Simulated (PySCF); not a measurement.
C₂H₇BF₂Si₂ (SMILES FB(F)[SiH]1C[SiH2]C1)

```tsv
atom	x (Å)	y (Å)	z (Å)
F	3.5896	0.4886	-0.2718
B	2.3006	0.7797	-0.2339
F	2.0870	2.0751	-0.3877
Si	0.8631	-0.5428	0.0191
C	-0.4269	-0.0843	1.3788
Si	-1.8352	0.1047	0.0900
C	-0.5774	-0.4231	-1.2584
H	1.3412	-1.9294	0.1691
H	-0.5970	-0.8722	2.1064
H	-0.2053	0.8168	1.9453
H	-2.9541	-0.8220	0.2726
H	-2.3362	1.4722	-0.0567
H	-0.4337	0.3027	-2.0548
H	-0.8164	-1.3663	-1.7401
```

Geometry: GFN2-xTB.

The calculation used PBE0/pcSseg-1, SCF density, gas phase, non-relativistic in PySCF.

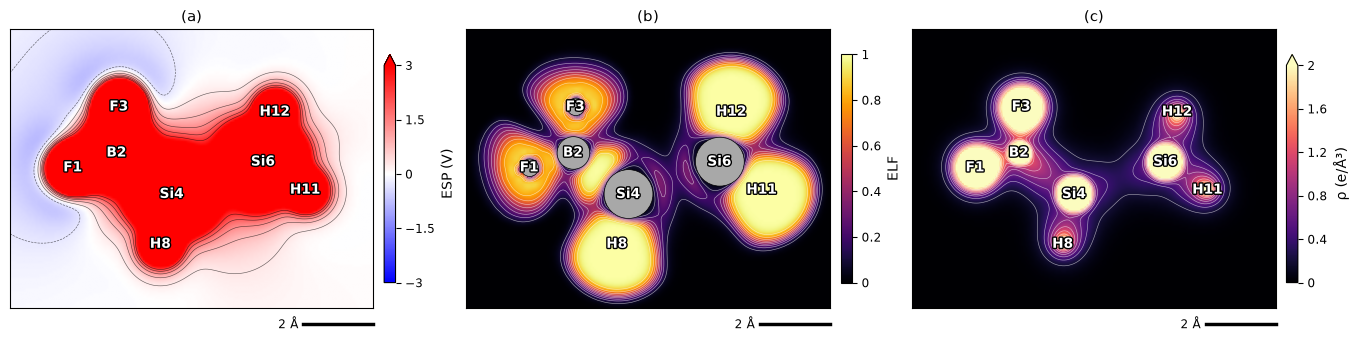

Figure 1. (a) electrostatic potential; (b) electron localisation function; (c) electron density on the plane of atoms H11, Si6 and H12. Grey discs cover the atomic cores in the ELF map.

**Interpret the plot.**

- The plane passes through F, B, Si and H nuclei.
- B–F (1.32 Å): ρ at the midpoint is about 2.2 e/Å³; the ELF peaks at about 0.85 between the atoms (a polar covalent bond).
- Si–B (1.97 Å): ρ at the midpoint is about 0.86 e/Å³; the ELF peaks at about 1 between the atoms (a shared electron pair).
- Si–H (1.46 Å): ρ at the midpoint is about 0.8 e/Å³; the ELF climbs to about 1 towards the hydrogen, as it does in any bond to H.
- The ELF also peaks beside F1 and F3, away from the bonds: lone-pair regions.
- In this plane, outside the dense part of the molecule, the potential is most negative (−0.8 V) near F1.

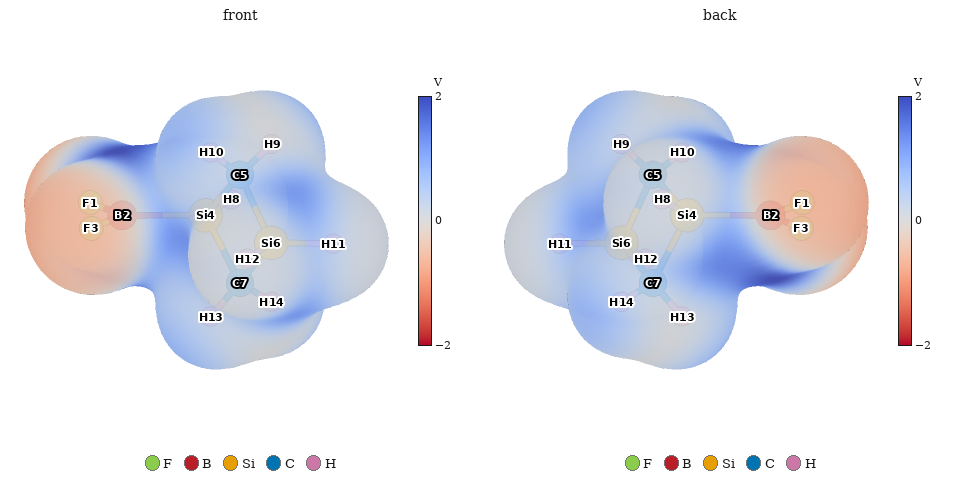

Figure 2. The molecular electrostatic potential painted on the density surface at 0.002 e/bohr³, seen from the front and from behind; the colour scale runs from red (negative) to blue (positive).

**Where is the surface potential most negative and most positive?**

The most negative region (about −0.7 V) lies over F1 and F3, the most positive (about +1.9 V) over B2.

**How polar is the molecule by this calculation?**

Its dipole moment is 1.36 D.

The PBE0/pcSseg-1 NMR shielding run behind this (14 atoms in its input) took 91 s of wall time on one thread of Intel Xeon at 2.5 GHz, with a peak memory of 0.75 GiB. The host was shared with other jobs.
